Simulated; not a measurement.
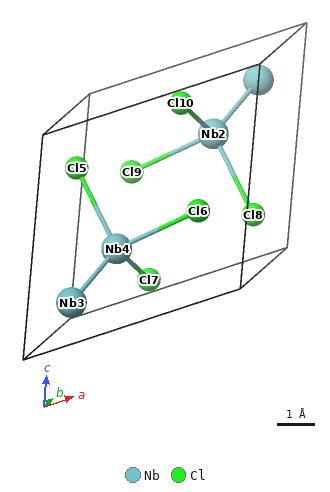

Figure 1. The structure as given in the input (ball-and-stick view of the cell of the calculation, seen slightly off an axis; atoms are numbered from 1 in the order of the input). Near neighbours in the crystal (not all of them lie inside the picture): Nb has 6 Cl at 2.62 to 2.63 Å and 1 Nb at 2.39 Å; Cl has 4 Nb at 2.62 to 2.63 Å.

# Single-point calculation of Nb₂Cl₃

- system: Nb₂Cl₃ (R-3c, 10 atoms in the cell)
- method: DFT, PBE, plane waves, PAW, no spin polarisation

The structure was made by swapping elements on the sites of another compound; it need not be a known phase. Figures and captions count atoms from 1; the log counts them from 0 in places.

Output
```
Engine: dft, aarch64-unknown-linux-gnu
Pseudopotentials: kind: paw
Pseudopotential: Nb, paw, valence charge 13, recommended cutoff 420 eV (normal), Nb.paw
Pseudopotential: Cl, paw, valence charge 7, recommended cutoff 420 eV (normal), Cl.paw
Functional definition: PBE
  parameter kappa = 0.804
  parameter beta = 0.06672455060314922
  exchange = pbe_x(kappa = kappa, mu = beta*pi^2/3)
  correlation = pbe_c(beta = beta)
Crystal: 10 atoms, lattice volume = 206.060 Å³
Basis set: ecut = 420 eV, 4055 PW (Γ)
Bands: 57, of which v1, the nominal top of the filled ones, is band 47 counted from 1 (46 counted from 0)
Symmetry: 12 space group operations
Space group: R-3c (ITA 167), of the structure as read, at distance tolerance 5.9e-5 Å
k-points: 32 of 216
Non-local potential: Nb, projectors of the file, l = 0: 3, l = 1: 2, l = 2: 2, l = 3: 1
Non-local potential: Cl, projectors of the file, l = 0: 2, l = 1: 2, l = 2: 2
PAW form: soft (Blöchl's): semilocal exchange-correlation on the pseudo side does not see the compensation charge
PAW one-centre angular grid: Nb, 590 points (default); XC on 64 Gauss nodes
PAW one-centre angular grid: Cl, 110 points (default); XC on 64 Gauss nodes
Initial density: superposition of atomic densities (neutral atoms: chi_scale 0, normalization atom), corrected by the library's trained network
Initial wavefunctions: pseudopotential atomic-orbital guess
Functional: x = pbe(κ = 0.804, μ = 0.2195149727645171), c = pbe(β = 0.06672455060314922)
SCF iter   1: F=—  HF=-24690.339883 eV  |F-HF|=—  |Δ(HF+E_count)|=         —  Δρ=8.08e-3  dr2=1.55e-1  ethr=1.77e-3  ⟨swp⟩=6.1  Hψ=7139  notcnv=0
SCF iter   2: F=—  HF=-24690.315851 eV  |F-HF|=—  |Δ(HF+E_count)|=   2.40e-2  Δρ=4.70e-3  dr2=5.09e-2  ethr=1.65e-4  ⟨swp⟩=2.4  Hψ=3583  notcnv=0  defer=71
SCF iter   3: F=—  HF=-24690.306243 eV  |F-HF|=—  |Δ(HF+E_count)|=   9.61e-3  Δρ=2.28e-3  dr2=5.21e-3  ethr=5.42e-5  ⟨swp⟩=2.0  Hψ=2564  notcnv=0  defer=71
SCF iter   4: F=—  HF=-24690.307575 eV  |F-HF|=—  |Δ(HF+E_count)|=   1.33e-3  Δρ=6.08e-4  dr2=3.24e-4  ethr=5.54e-6  ⟨swp⟩=2.7  Hψ=2931  notcnv=0  defer=71
SCF iter   5: F=—  HF=-24690.307771 eV  |F-HF|=—  |Δ(HF+E_count)|=   1.96e-4  Δρ=1.10e-4  dr2=1.48e-5  ethr=3.45e-7  ⟨swp⟩=2.0  Hψ=2554  notcnv=0  defer=71
SCF iter   6: F=—  HF=-24690.307555 eV  |F-HF|=—  |Δ(HF+E_count)|=   2.16e-4  Δρ=2.76e-5  dr2=9.91e-7  ethr=1.57e-8  ⟨swp⟩=2.0  Hψ=2909  notcnv=0  defer=71
SCF iter   7: F=-24690.307555 eV  HF=-24690.307555 eV  |F-HF|=7.17e-8  |Δ(HF+E_count)|=   7.85e-7  Δρ=7.72e-6  dr2=5.07e-8  ethr=1.06e-10  ⟨swp⟩=10.9  Hψ=8255  notcnv=0
SCF 1 converged in 7 iterations: F = -24690.307555 eV  dr2 = 5.07e-8
  greatest PAW one-centre occupation: 0.997 electrons in one spin orbital (limit 2), on the Nb atom at site 3 (counted from 0), in its partial waves of l = 0
```

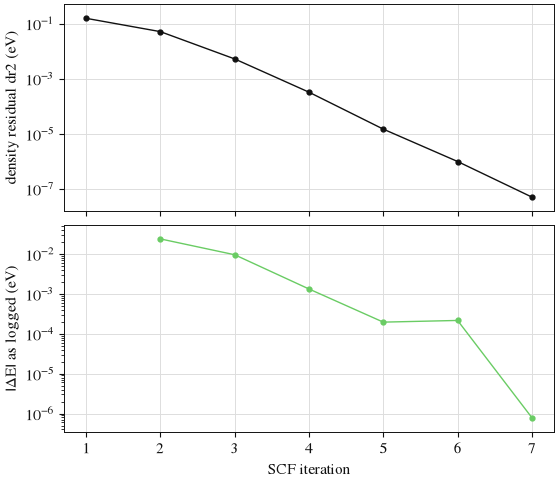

Figure 2. Convergence of the self-consistent field: density residual dr2 and size of the energy change against the SCF iteration. The residual falls at every step.

```
SCF converged after 7 iterations
Free energy (F): -24690.307555 eV
Harris-Foulkes:  -24690.307555 eV  (|F-HF|=7.17e-8)
Internal energy: -24690.265782 eV  (E = F + TS)
E sigma→0 (E₀):  -24690.286669 eV
Entropy (-TS):   -0.041774 eV (-4.177 meV/atom)
Fermi energy:    11.441293 eV
--- Per-component energies (eV) ---
  E_band       = -618.576228
  E_kinetic    = 2554.768356
  E_local      = -5718.749843  (includes V_loc(G=0)·N_el)
  E_nonlocal   = 664.679103
  E_hartree    = 1938.363244
  E_xc         = -1341.027074
  E_vxc        = -1579.701243  (∫ρ·V_xc dr)
  E_paw        = -16254.428471  (= ΣΔE_a)
  E_vpaw       = -416.298394  (= ΣTr[D̂ρ^β])
  E_aug_tail   = 0.000553  (compensation charges beyond the density's cutoff)
  E_ewald      = -6533.871650
  E_smearing   = -0.041774  (= −TS)
  E_closure    = -0.000000  (closes the sum)
  Σ components = -24690.307555   (vs F -24690.307555, Δ=0.00e0)
--- Forces (eV/Å), atoms counted from 1 ---
  atom   1  Nb    -0.00000000     0.00000000     0.00257581
  atom   2  Nb    -0.00000000    -0.00000000    -0.00257581
  atom   3  Nb     0.00000000    -0.00000000    -0.00257581
  atom   4  Nb     0.00000000     0.00000000     0.00257581
  atom   5  Cl     0.00105168     0.00000000     0.00000000
  atom   6  Cl    -0.00052584     0.00091078     0.00000000
  atom   7  Cl    -0.00052584    -0.00091078    -0.00000000
  atom   8  Cl    -0.00105168    -0.00000000     0.00000000
  atom   9  Cl     0.00052584    -0.00091078    -0.00000000
  atom  10  Cl     0.00052584     0.00091078     0.00000000
  max |Σ_I F_I| component: 7.16e-18 eV/Å
--- Stress (GPa, compression-positive) ---
        0.002174      -0.000000      -0.000000
       -0.000000       0.002174       0.000000
       -0.000000       0.000000      -0.003356
  P = ⅓ Tr σ = 0.0003 GPa (0.003 kbar)
--- Band table (eV; the first three rows and the last of 32) ---
  k-point 0: bands = ["-44.3767", "-44.3736", "-44.0496", "-44.0474", "-21.1828", "-21.1633", "-20.6282", "-20.6282", "-20.5805", "-20.5805", "-20.3464", "-20.3464", "-20.3210", "-20.3210", "-19.3562", "-19.3540", "-7.4384", "-6.7853", "-6.7853", "-6.6059", "-6.6059", "-6.2908", "3.0512", "3.5947", "3.5947", "3.6272", "3.6272", "3.7415", "3.7900", "3.7900", "4.3328", "4.7828", "4.7828", "4.8977", "4.9486", "5.8635", "5.8635", "6.1749", "6.1749", "6.6476", "9.2915", "9.4299", "9.4299", "9.6774", "10.3835", "10.3835", "10.7371", "10.7371", "11.9452", "11.9452", "12.2813", "12.4665", "12.4665", "12.6410", "13.6100", "13.6288", "13.6288"]
  k-point 1: bands = ["-44.3765", "-44.3738", "-44.0494", "-44.0475", "-21.1811", "-21.1642", "-20.6262", "-20.6252", "-20.5848", "-20.5840", "-20.3444", "-20.3436", "-20.3225", "-20.3214", "-19.3566", "-19.3547", "-7.3818", "-6.7955", "-6.7662", "-6.6415", "-6.6124", "-6.3288", "3.1209", "3.3760", "3.5162", "3.5989", "3.7057", "3.8201", "3.8857", "4.0524", "4.4065", "4.4833", "4.9074", "4.9096", "5.2060", "5.5504", "5.7512", "6.1325", "6.1523", "6.5041", "9.3190", "9.4730", "9.5636", "9.6776", "10.2912", "10.3189", "10.8350", "10.9884", "11.9465", "12.0054", "12.3197", "12.3703", "12.6433", "12.7038", "13.3981", "13.5832", "13.6811"]
  k-point 2: bands = ["-44.3759", "-44.3743", "-44.0491", "-44.0480", "-21.1768", "-21.1671", "-20.6199", "-20.6170", "-20.5959", "-20.5933", "-20.3393", "-20.3366", "-20.3266", "-20.3236", "-19.3573", "-19.3562", "-7.2294", "-6.8619", "-6.7260", "-6.7018", "-6.6100", "-6.4268", "3.1929", "3.3604", "3.3828", "3.6848", "3.7395", "3.9245", "4.0671", "4.3270", "4.3644", "4.5870", "4.7323", "4.9644", "5.1306", "5.3083", "5.6056", "6.0124", "6.1092", "6.2503", "9.3918", "9.6232", "9.6498", "9.8378", "10.1361", "10.1908", "11.1266", "11.4768", "11.8976", "12.1218", "12.1334", "12.1988", "12.8243", "12.9321", "12.9740", "13.4632", "13.6058"]
  k-point 31: bands = ["-44.3749", "-44.3749", "-44.0487", "-44.0487", "-21.1686", "-21.1686", "-20.6107", "-20.6107", "-20.6107", "-20.6107", "-20.3271", "-20.3271", "-20.3271", "-20.3271", "-19.3617", "-19.3617", "-6.8965", "-6.8965", "-6.7021", "-6.7021", "-6.7021", "-6.7021", "3.5243", "3.5243", "3.8120", "3.8120", "3.8120", "3.8120", "4.4032", "4.4032", "4.4032", "4.4032", "4.6230", "4.6230", "5.4496", "5.4496", "5.4794", "5.4794", "5.4794", "5.4794", "9.7929", "9.7929", "10.1178", "10.1178", "10.1178", "10.1178", "11.8213", "11.8213", "11.8213", "11.8213", "12.2285", "12.2285", "12.3131", "12.3131", "12.3131", "12.3131", "13.6822"]
```

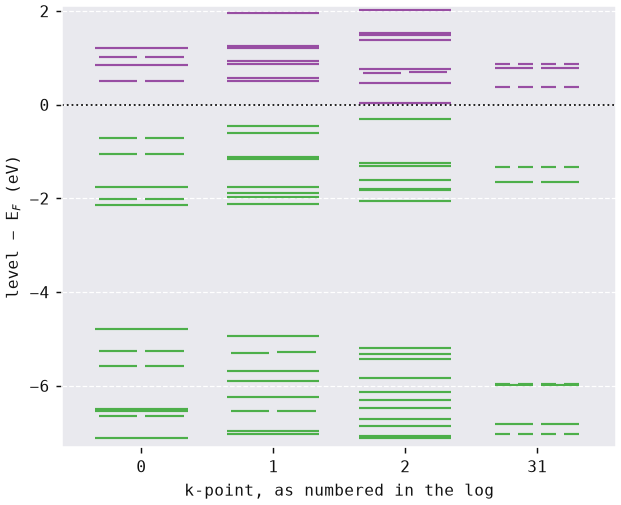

Figure 3. Kohn–Sham levels near the Fermi level (dotted) at the few k-points that the log prints; levels within 0.02 eV of each other stand side by side. The system is metallic on the full mesh.

This output came from the following input.

Input file
```yaml
crystal:
  lattice:
    - [3.4469171948, 1.9900785703, 5.0065731007]
    - [-3.4469171948, 1.9900785703, 5.0065731007]
    - [0.0, -3.9801571406, 5.0065731007]
  atoms:
    - { symbol: Nb, position: [0.8295491202, 0.8295491202, 0.8295491202] }
    - { symbol: Nb, position: [0.6704508798, 0.6704508798, 0.6704508798] }
    - { symbol: Nb, position: [0.1704508798, 0.1704508798, 0.1704508798] }
    - { symbol: Nb, position: [0.3295491202, 0.3295491202, 0.3295491202] }
    - { symbol: Cl, position: [0.0904942758, 0.4095057242, 0.75] }
    - { symbol: Cl, position: [0.75, 0.0904942758, 0.4095057242] }
    - { symbol: Cl, position: [0.4095057242, 0.75, 0.0904942758] }
    - { symbol: Cl, position: [0.9095057242, 0.5904942758, 0.25] }
    - { symbol: Cl, position: [0.25, 0.9095057242, 0.5904942758] }
    - { symbol: Cl, position: [0.5904942758, 0.25, 0.9095057242] }
basis:
  ecutwfc: 420
  xc_grid: 1
kpoints:
  mp_grid: { grid: [6, 6, 6] }
hamiltonian:
  xc: pbe
scf:
  occupations: { method: gaussian, width: 0.1 }
  mixing: { preconditioner: none }
output:
  forces: true
  eigenvalues: true
  stress: true
```

Command:
```bash
dft run input.yaml --threads 1 --pin off --max-ram 2560MiB --backend cpu --events-out ev --progress --plain --runs-dir out
```

Results in brief

- outcome: converged
- space group (tolerance 0.01 Å): R-3c (167)
- electrons treated: 94
- free energy: −24690.3076 eV
- Fermi energy: 11.441 eV
- gap on the k-point mesh: none (metallic)
- pressure: 0.00 GPa
- largest force (length of the vector): 0.003 eV/Å
- hardware: 1 thread of Arm Neoverse V1, 24 GiB of memory available, shared host
- wall time: 21 s
- peak memory: 0.55 GiB

Settings chosen away from the usual ones: basis.xc_grid set to 1; scf.mixing.preconditioner set to none.
